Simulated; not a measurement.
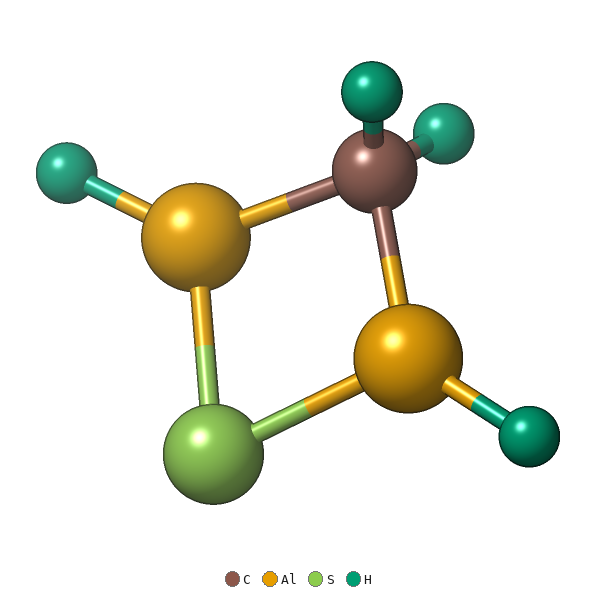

Simulated data, not a measurement (program: the program).

What does the picture show?

The molecule is CH₄Al₂S. As SMILES it reads `[CH2]1[AlH][S][AlH]1`. Coordination, clear cases only: 2 Al trigonal planar; 1 S bent.

Run time: the PBE0-D4/def2-TZVP relaxation behind this (8 atoms in its input) needed 59 s (wall time) on 2 threads of Arm Neoverse V1. The host was shared, so the time is rough. The program was a development build.
